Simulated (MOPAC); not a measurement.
# Run report: CH2Cl3Si, geometry relaxation (part 1 of 2)

CH2Cl3Si, multiplicity 2, SMILES [CH2][Si](Cl)(Cl)Cl, computed with PM7, unrestricted, dispersion built in (MOPAC 23.2.5).

The atoms were displaced at random from an optimised geometry.

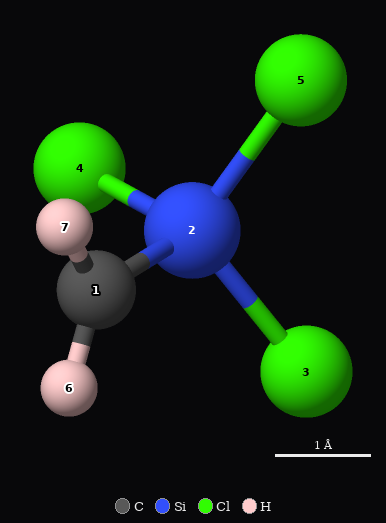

The input geometry (ball-and-stick view, seen at a tilt; atoms are numbered from 1 in the order of the input).

Input (calc.mop):
```
PM7 BONDS CYCLES=300 PRECISE GNORM=0.01 DISP AUX(PRECISION=6) T=10M THREADS=1
CH2Cl3Si charge 0

C     -0.230678 +1     0.733398 +1     0.903778 +1
Si     0.145913 +1    -0.399235 +1    -0.486239 +1
Cl     1.324610 +1    -1.938000 +1     0.158731 +1
Cl    -1.567032 +1    -1.201148 +1    -1.266375 +1
Cl     1.087698 +1     0.604265 +1    -1.991919 +1
H     -0.280595 +1     0.363785 +1     1.910855 +1
H     -0.426128 +1     1.774466 +1     0.725831 +1
```

Hardware: 1 thread of Intel Xeon (Granite Rapids), 192 GiB of memory available, shared host.

Command:
```bash
mopac calc.mop
```

The program's output:
```
MOPAC v23.2.5
PM7 CALCULATION RESULTS

 *  PM7        - The PM7 Hamiltonian to be used
 *  PRECISE    - TIGHTER CRITERIA TO BE USED
 *  THREADS=1  - MULTI-THREADING NOT USED
 *  CYCLES=    - DO A MAXIMUM OF 300 STEPS
 *  GNORM      - EXIT WHEN GRADIENT NORM DROPS BELOW 0.010
 *  AUX        - OUTPUT AUXILIARY INFORMATION
 *  DISP       - PRINT DISPERSION AND HYDROGEN BOND ENERGIES
 *  BONDS      - FINAL BOND-ORDER MATRIX TO BE PRINTED
PM7 BONDS CYCLES=300 PRECISE GNORM=0.01 DISP AUX(PRECISION=6) T=10M THREADS=1
 CH2Cl3Si charge 0

   ATOM   CHEMICAL          X               Y               Z
  NUMBER   SYMBOL      (ANGSTROMS)     (ANGSTROMS)     (ANGSTROMS)

     1       C         -0.23067800  *   0.73339800  *   0.90377800  *
     2      Si          0.14591300  *  -0.39923500  *  -0.48623900  *
     3      Cl          1.32461000  *  -1.93800000  *   0.15873100  *
     4      Cl         -1.56703200  *  -1.20114800  *  -1.26637500  *
     5      Cl          1.08769800  *   0.60426500  *  -1.99191900  *
     6       H         -0.28059500  *   0.36378500  *   1.91085500  *
     7       H         -0.42612800  *   1.77446600  *   0.72583100  *

          CARTESIAN COORDINATES

    NO.       ATOM           X           Y           Z

     1         C         -0.2307      0.7334      0.9038
     2        Si          0.1459     -0.3992     -0.4862
     3        Cl          1.3246     -1.9380      0.1587
     4        Cl         -1.5670     -1.2011     -1.2664
     5        Cl          1.0877      0.6043     -1.9919
     6         H         -0.2806      0.3638      1.9109
     7         H         -0.4261      1.7745      0.7258

           Empirical Formula: C H2 Si Cl3  =     7 atoms

      MOLECULAR POINT GROUP   :   C1

          UHF CALCULATION, NO. OF ALPHA ELECTRONS =   16
                           NO. OF BETA  ELECTRONS =   15

          Geometry optimization using EF

          DIAGONAL MATRIX USED AS START HESSIAN
```

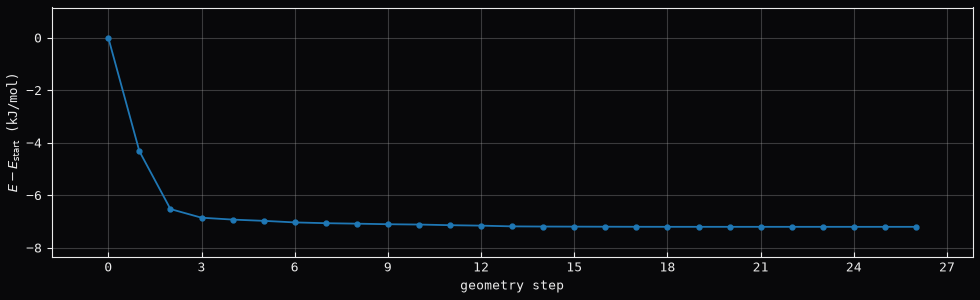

Progress of the relaxation, step by step (steps are counted from 0).

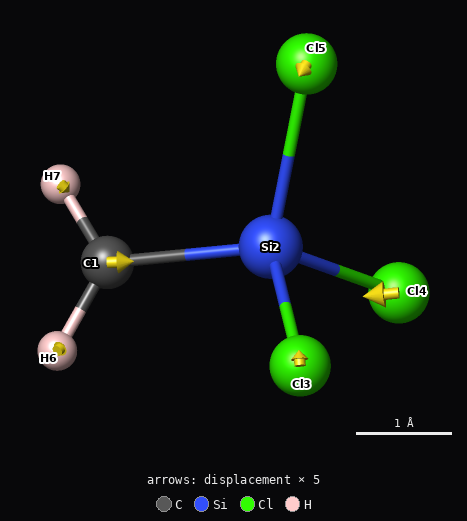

The starting structure with the displacements as yellow arrows, magnified 5 times (ball-and-stick view, seen at a tilt). The two geometries are laid on each other by the best rigid fit. The energy falls by 7.20 kJ/mol in 26 geometry steps. The largest force component goes from 1 to under 0.0001 eV/Å. Cl4 moves most after the best rigid fit: 0.078 Å. By element the largest moves are Cl 0.078 Å, C 0.057 Å, H 0.026 Å, Si 0.014 Å. Distances before and after: C1–Si2 1.832 → 1.786 Å, Si2–Cl4 2.046 → 2.010 Å, Si2–Cl3 2.043 → 2.009 Å, C1–H6 1.074 → 1.085 Å. Among the angles that change: H6–C1–H7 118.7° → 113.8°, C1–Si2–Cl4 111.1° → 108.2°, Si2–C1–H6 120.5° → 123.1°. (Atoms are counted from 1 in the order of the input.)

```
 CYCLE:     1 TIME:   0.012 TIME LEFT: 10.00M  GRAD.:    43.862 HEAT: -84.81957
 CYCLE:     2 TIME:   0.016 TIME LEFT: 10.00M  GRAD.:    33.795 HEAT: -85.85272
 CYCLE:     3 TIME:   0.012 TIME LEFT: 10.00M  GRAD.:    13.182 HEAT: -86.37910
 CYCLE:     4 TIME:   0.012 TIME LEFT: 10.00M  GRAD.:     4.317 HEAT: -86.45779
 CYCLE:     5 TIME:   0.004 TIME LEFT: 10.00M  GRAD.:     4.099 HEAT: -86.47501
 CYCLE:     6 TIME:   0.008 TIME LEFT: 10.00M  GRAD.:     5.002 HEAT: -86.48636
 CYCLE:     7 TIME:   0.004 TIME LEFT: 10.00M  GRAD.:     2.968 HEAT: -86.50062
 CYCLE:     8 TIME:   0.008 TIME LEFT: 10.00M  GRAD.:     1.785 HEAT: -86.50774
 CYCLE:     9 TIME:   0.004 TIME LEFT: 10.00M  GRAD.:     1.594 HEAT: -86.51210
 CYCLE:    10 TIME:   0.008 TIME LEFT: 10.00M  GRAD.:     1.434 HEAT: -86.51716
 CYCLE:    11 TIME:   0.008 TIME LEFT: 10.00M  GRAD.:     1.293 HEAT: -86.52006
 CYCLE:    12 TIME:   0.004 TIME LEFT: 10.00M  GRAD.:     1.476 HEAT: -86.52601
 CYCLE:    13 TIME:   0.008 TIME LEFT: 10.00M  GRAD.:     1.395 HEAT: -86.53000
 CYCLE:    14 TIME:   0.008 TIME LEFT: 10.00M  GRAD.:     0.923 HEAT: -86.53676
 CYCLE:    15 TIME:   0.004 TIME LEFT: 10.00M  GRAD.:     0.651 HEAT: -86.53829
 CYCLE:    16 TIME:   0.008 TIME LEFT: 10.00M  GRAD.:     0.502 HEAT: -86.53906
 CYCLE:    17 TIME:   0.004 TIME LEFT: 10.00M  GRAD.:     0.468 HEAT: -86.53984
 CYCLE:    18 TIME:   0.008 TIME LEFT: 10.00M  GRAD.:     0.404 HEAT: -86.54042
 CYCLE:    19 TIME:   0.004 TIME LEFT: 10.00M  GRAD.:     0.198 HEAT: -86.54077
 CYCLE:    20 TIME:   0.004 TIME LEFT: 10.00M  GRAD.:     0.122 HEAT: -86.54083
 CYCLE:    21 TIME:   0.008 TIME LEFT: 10.00M  GRAD.:     0.070 HEAT: -86.54086
 CYCLE:    22 TIME:   0.004 TIME LEFT: 10.00M  GRAD.:     0.044 HEAT: -86.54087
 CYCLE:    23 TIME:   0.008 TIME LEFT: 10.00M  GRAD.:     0.035 HEAT: -86.54087
 CYCLE:    24 TIME:   0.004 TIME LEFT: 10.00M  GRAD.:     0.030 HEAT: -86.54087
 CYCLE:    25 TIME:   0.004 TIME LEFT: 10.00M  GRAD.:     0.029 HEAT: -86.54088
 CYCLE:    26 TIME:   0.008 TIME LEFT: 10.00M  GRAD.:     0.012 HEAT: -86.54088
 CYCLE:    27 TIME:   0.004 TIME LEFT: 10.00M  GRAD.:     0.004 HEAT: -86.54088

     GRADIENT =  0.00443 IS LESS THAN CUTOFF =  0.01000

 -------------------------------------------------------------------------------
 PM7 BONDS CYCLES=300 PRECISE GNORM=0.01 DISP AUX(PRECISION=6) T=10M THREADS=1
 CH2Cl3Si charge 0

     GEOMETRY OPTIMISED USING EIGENVECTOR FOLLOWING (EF).
     SCF FIELD WAS ACHIEVED

                              PM7 CALCULATION

          FINAL HEAT OF FORMATION =        -86.54088 KCAL/MOL =    -362.08706 KJ/MOL

          TOTAL ENERGY            =     -24321.35115 KCAL/MOL = ELECTRONIC ENERGY + CORE-CORE REPULSION
          ENERGY OF ATOMS         =      24235.33695 KCAL/MOL
                              SUM =        -86.01420 KCAL/MOL
          DISPERSION ENERGY       =         -0.52668 KCAL/MOL
                              SUM =        -86.54088 KCAL/MOL = FINAL HEAT OF FORMATION

          TOTAL ENERGY            =      -1054.67361 EV
          ELECTRONIC ENERGY       =      -2917.38375 EV
          CORE-CORE REPULSION     =       1862.71015 EV
          COSMO AREA              =        142.40 SQUARE ANGSTROMS
          COSMO VOLUME            =        137.67 CUBIC ANGSTROMS

          GRADIENT NORM           =          0.00443          =       0.00167 PER ATOM
          IONIZATION POTENTIAL    =         10.784051 EV
          ALPHA SOMO LUMO (EV)    =        -10.784 -1.458
          BETA  SOMO LUMO (EV)    =        -11.673 -2.072
          NO. OF ALPHA ELECTRONS  =         16
          NO. OF BETA  ELECTRONS  =         15
          MOLECULAR WEIGHT        =        148.4713         POINT GROUP:  C1

          MOLECULAR DIMENSIONS (Angstroms)

            Atom       Atom       Distance
            H     7   Cl     3     4.10844
            H     6   Cl     5     3.99248
           Cl     4   Cl     5     2.69846

          SCF CALCULATIONS        =         31

          WALL-CLOCK TIME         =      0.191 SECONDS
          COMPUTATION TIME        =      0.185 SECONDS

   ATOM   CHEMICAL          X               Y               Z
  NUMBER   SYMBOL      (ANGSTROMS)     (ANGSTROMS)     (ANGSTROMS)

     1       C         -0.24881682  *   0.68965425  *   0.84854650  *
     2      Si          0.15268264  *  -0.41015872  *  -0.50049810  *
     3      Cl          1.32542922  *  -1.91071399  *   0.13838707  *
     4      Cl         -1.56301396  *  -1.17113904  *  -1.22114758  *
     5      Cl          1.10027655  *   0.58784812  *  -1.96383270  *
     6       H         -0.32023797  *   0.36063476  *   1.87968289  *
     7       H         -0.46289450  *   1.74384462  *   0.70878063  *

                             CARTESIAN COORDINATES

   1    C       -0.248816815     0.689654246     0.848546496
   2   Si        0.152682643    -0.410158724    -0.500498100
   3   Cl        1.325429217    -1.910713986     0.138387068
   4   Cl       -1.563013958    -1.171139038    -1.221147577
   5   Cl        1.100276552     0.587848123    -1.963832699
   6    H       -0.320237972     0.360634759     1.879682888
   7    H       -0.462894499     1.743844618     0.708780630

           Empirical Formula: C H2 Si Cl3  =     7 atoms

      MOLECULAR POINT GROUP   :   C1

          ALPHA EIGENVALUES
 -27.65185 -25.83244 -25.78814 -24.59697 -16.18237 -15.88895 -15.01541 -14.77299
 -14.25628 -12.61001 -12.45546 -11.96693 -11.93425 -11.86488 -11.67895 -10.78405
  -1.45819  -1.36702  -0.56238   3.86700   5.02426   5.41708  20.33350  20.34118
  20.64543  20.68625  21.34348  68.42632  68.43221  68.50789  68.59601  68.59747
  68.84371  69.21246  69.21839  69.58031  69.58607  69.83451  69.96522  69.97065
  70.28666  70.44291

           BETA EIGENVALUES
 -27.51593 -25.74453 -25.67950 -24.17427 -16.06428 -15.71013 -14.84560 -14.60947
 -14.15808 -12.51442 -12.42810 -11.90348 -11.86701 -11.80500 -11.67302  -2.07167
  -1.45834  -0.41855  -0.13049   3.98246   5.19357   5.65969  20.33068  20.34074
  20.68058  20.77608  21.35940  68.43974  68.45351  68.52224  68.60317  68.61041
  68.84672  69.21693  69.23339  69.59261  69.59544  69.84869  69.96847  69.97743
  70.30882  70.44207

              NET ATOMIC CHARGES AND DIPOLE CONTRIBUTIONS

  ATOM NO.   TYPE          CHARGE      No. of ELECS.   s-Pop       p-Pop       d-Pop
    1          C          -0.343236        4.3432     1.13761     3.20563
    2         Si           0.348546        3.6515     0.80151     2.58690     0.26304
    3         Cl          -0.116072        7.1161     1.97931     5.13409     0.00268
    4         Cl          -0.115588        7.1156     1.97948     5.13342     0.00268
    5         Cl          -0.116081        7.1161     1.97931     5.13409     0.00268
    6          H           0.171211        0.8288     0.82879
    7          H           0.171220        0.8288     0.82878
 DIPOLE           X         Y         Z       TOTAL
 POINT-CHG.    -0.463     1.295     1.588     2.100
 HYBRID         0.005    -0.004    -0.005     0.009
 SUM           -0.458     1.291     1.582     2.093

          ATOMIC ORBITAL ELECTRON POPULATIONS

     Atom    s        px        py        pz      x^2-y^2     xz        z^2       yz        xy
    1  C   1.13761   0.96318   1.12339   1.11906
    2 Si   0.80151   0.83848   0.86270   0.88571   0.05527   0.04800   0.05305   0.05916   0.04755
    3 Cl   1.97931   1.70209   1.55720   1.87480   0.00044   0.00034   0.00035   0.00052   0.00102
    4 Cl   1.97948   1.45715   1.83277   1.84350   0.00053   0.00068   0.00028   0.00047   0.00072
    5 Cl   1.97931   1.78044   1.77789   1.57577   0.00024   0.00078   0.00058   0.00066   0.00040
    6  H   0.82879
    7  H   0.82878

                    (SZ)    =    0.500000
                    (S**2)  =    0.754614

          ATOMIC ORBITAL SPIN POPULATIONS

    Atom   Total    s     px     py     pz   x^2-y^2  xz     z^2    yz     xy
         Atomic
    1  C  1.0308  0.025  0.877  0.076  0.053
    2 Si -0.0380 -0.007 -0.007 -0.015 -0.021  0.000  0.006  0.000  0.001  0.004
    3 Cl  0.0091 -0.000  0.000  0.012 -0.003  0.000 -0.000 -0.000  0.000 -0.000
    4 Cl  0.0438 -0.000  0.009  0.016  0.019  0.000 -0.000  0.000  0.000 -0.000
    5 Cl  0.0098 -0.000 -0.000 -0.002  0.012  0.000 -0.000  0.000 -0.000 -0.000
    6  H -0.0278 -0.028
    7  H -0.0278 -0.028

          BONDING CONTRIBUTION OF EACH ALPHA M.O.

  0.3791  0.0953  0.0971  0.8160  0.7396  0.9170  0.7296  0.7926  0.7890  0.1301
  0.1937  0.2837  0.1890  0.1315  0.0715  0.1548 -1.0051 -1.0609 -1.0424 -0.9622
 -0.9523 -0.9466 -0.1019 -0.1014 -0.1024 -0.0872 -0.1345 -0.0015 -0.0015 -0.0007
 -0.0006 -0.0006 -0.0001 -0.0004 -0.0004 -0.0008 -0.0008 -0.0015 -0.0002 -0.0002
 -0.0031 -0.0003

          BONDING CONTRIBUTION OF EACH BETA  M.O.

  0.3598  0.0975  0.0976  0.8460  0.7493  0.9180  0.7807  0.7710  0.8064  0.1652
  0.2111  0.1488  0.1283  0.3357  0.0725 -0.7580 -1.0038 -1.0408 -0.3007 -0.9563
 -0.9690 -0.9633 -0.1020 -0.1010 -0.0871 -0.0589 -0.1346 -0.0015 -0.0015 -0.0007
 -0.0006 -0.0006 -0.0001 -0.0004 -0.0003 -0.0007 -0.0008 -0.0015 -0.0002 -0.0002
 -0.0031 -0.0003

            (VALENCIES)   BOND ORDERS

     1  C     (3.946)     2 Si 1.062     6  H 0.944     7  H 0.944     3 Cl 0.020     5 Cl 0.020     4 Cl 0.020

     2 Si     (4.365)     3 Cl 1.084     5 Cl 1.084     4 Cl 1.069     1  C 1.062     7  H 0.020     6  H 0.019

     3 Cl     (1.208)     2 Si 1.084     4 Cl 0.046     5 Cl 0.045     1  C 0.020

     4 Cl     (1.211)     2 Si 1.069     5 Cl 0.046     3 Cl 0.046     1  C 0.020

     5 Cl     (1.208)     2 Si 1.084     4 Cl 0.046     3 Cl 0.045     1  C 0.020

     6  H     (0.971)     1  C 0.944     2 Si 0.019

     7  H     (0.971)     1  C 0.944     2 Si 0.020

 *                    *
 * JOB ENDED NORMALLY *
 *                    *

 TOTAL JOB TIME:             0.20 SECONDS

 == MOPAC DONE ==
```

Trajectory as extended XYZ (Å, eV, eV/Å), 27 frames, from step=0 to step=26:
```
7
Properties=species:S:1:pos:R:3:forces:R:3 step=0 energy=-3.67813
C    -0.2307    0.7334    0.9038    0.1957  -0.8225  -1.0097
Si    0.1459   -0.3992   -0.4862   -0.0141  -0.0983  -0.0732
Cl    1.3246   -1.9380    0.1587   -0.4190   0.6037  -0.2308
Cl   -1.5670   -1.2011   -1.2664    0.6130   0.3525   0.3827
Cl    1.0877    0.6043   -1.9919   -0.2886  -0.3306   0.5628
H    -0.2806    0.3638    1.9109   -0.0413   0.1160   0.2168
H    -0.4261    1.7745    0.7258   -0.0458   0.1792   0.1514
7
Properties=species:S:1:pos:R:3:forces:R:3 step=1 energy=-3.72293
C    -0.2275    0.7071    0.8485   -0.1315  -0.0088   0.9335
Si    0.1456   -0.4030   -0.4917   -0.0540  -0.1944  -0.0692
Cl    1.3166   -1.9194    0.1465   -0.1098   0.1698  -0.0523
Cl   -1.5552   -1.1913   -1.2496    0.1600   0.1160   0.1466
Cl    1.0827    0.5931   -1.9627    0.0380  -0.0012  -0.0086
H    -0.2816    0.3673    1.9220    0.0375   0.2842  -0.9424
H    -0.4271    1.7800    0.7334    0.0598  -0.3656  -0.0076
7
Properties=species:S:1:pos:R:3:forces:R:3 step=2 energy=-3.74575
C    -0.2290    0.7008    0.8622   -0.0561   0.2383  -0.1952
Si    0.1446   -0.4083   -0.4987   -0.0646   0.0849   0.1956
Cl    1.3122   -1.9098    0.1438    0.0418  -0.0305   0.0214
Cl   -1.5491   -1.1874   -1.2457   -0.0673   0.0178   0.0414
Cl    1.0827    0.5876   -1.9604    0.0950   0.0869  -0.1051
H    -0.2817    0.3750    1.8920   -0.0112  -0.0308   0.0480
H    -0.4268    1.7740    0.7333    0.0624  -0.3666  -0.0060
```
